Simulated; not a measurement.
**Cl$_{2}$H$_{4}$OSi$_{2}$: density, localisation and related maps**

Input file:

```
crystal:
  periodic: [false, false, false]
  atoms:
    - { symbol: Si, position_ang: [0.0, 0.0, 0.0] }
    - { symbol: H, position_ang: [0.0, 0.0, 1.46] }
    - { symbol: Cl, position_ang: [2.0086, 0.0, -0.7093] }
    - { symbol: O, position_ang: [-0.7913, 1.3709, -0.5594] }
    - { symbol: Si, position_ang: [-2.4002, 1.4263, -1.0396] }
    - { symbol: H, position_ang: [-3.2124, 0.6421, -0.1138] }
    - { symbol: H, position_ang: [-2.862, 2.8114, -1.0378] }
    - { symbol: H, position_ang: [-2.5267, 0.8736, -2.385] }
    - { symbol: Cl, position_ang: [-1.0032, -1.7381, -0.7093] }
basis:
  gaussian: { orbitals: "6-31G" }
hamiltonian:
  xc: pbe
  dispersion: d4
relax:
  f_tol: 0.02
  max_steps: 40
output:
  orbitals: {}
```

Command:

```sh
dft run input.yaml --threads 1 --pin off --max-ram 2048MiB --backend cpu --events-out ev --progress --plain --runs-dir out
```

The fields are those of the run's last geometry, not of the input's.

Level of theory: RKS PBE-D4/6-31G.

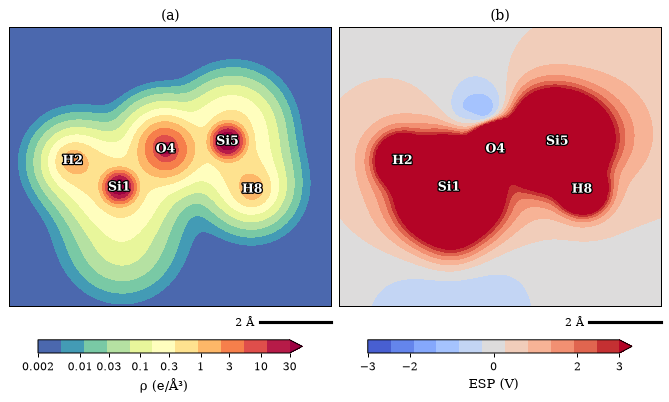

Figure 1. (a) electron density; (b) electrostatic potential on the plane of atoms O4, Si5 and H8.

Read the bonding off the picture.

The plane passes through Si, H and O nuclei.
Si–O (1.68 Å): ρ is about 0.88 e/Å³ halfway.
Si–H (1.50 Å): the density is about 0.72 e/Å³ at the midpoint.
Si–O (1.75 Å): ρ at the midpoint is about 0.76 e/Å³.
In this plane, outside the dense part of the molecule, the potential is most negative (−1.2 V) near O4.

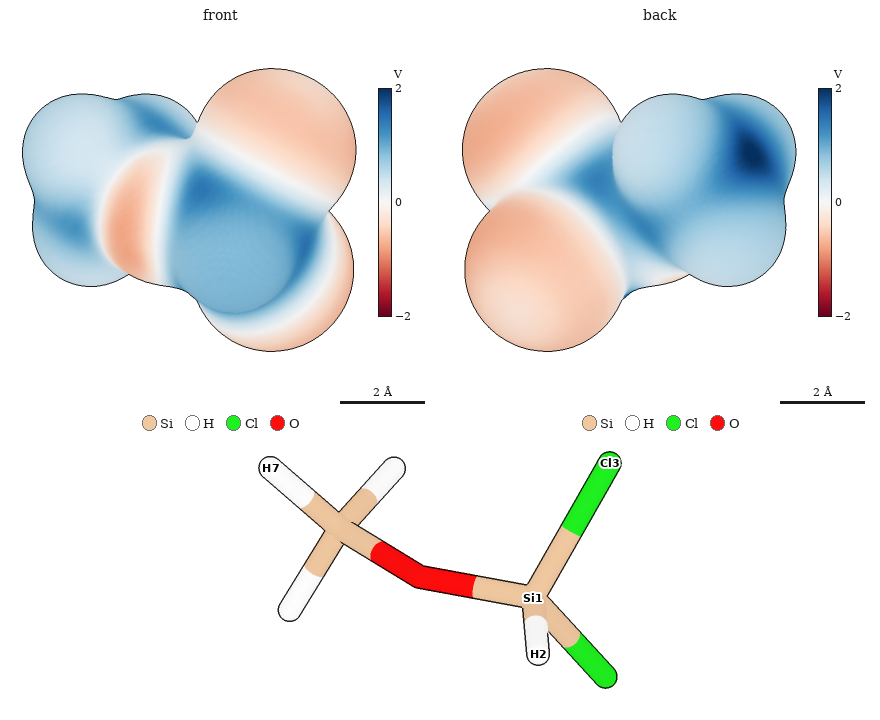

Figure 2. The electrostatic potential painted on the density surface at 0.002 e/bohr³, seen from the front and from behind; red is negative and blue positive. The bare structure is drawn below in the same view.

Which sites attract a positive test charge, and which a negative one?

A positive charge is drawn to the negative regions and a negative charge to the positive ones. The most negative region (about −0.7 V) lies over Cl3, O4 and Cl9, the most positive (about +1.9 V) over Si5.

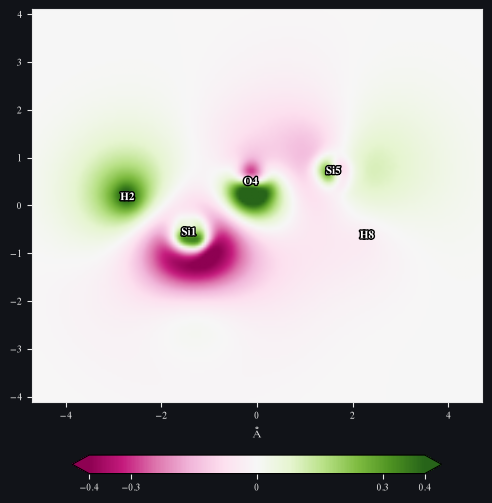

Figure 3. The LUMO on the plane of atoms O4, Si5 and H8 (values in Å⁻³ᐟ²; the overall sign is arbitrary).

Where does this orbital lie, and at what energy?

It lies mainly on Si1 (about 35 %), Cl3 (about 20 %), Cl9 (about 20 %), O4 (about 10 %), H2 (about 10 %) and Si5 (about 5 %). Its energy is −2.25 eV.

The PBE-D4/6-31G relaxation behind this (9 atoms in its input) took 52 s (wall time) on one thread of Arm Neoverse V1, with a peak memory of 0.14 GiB. The host was shared with other jobs. The program was a development build.
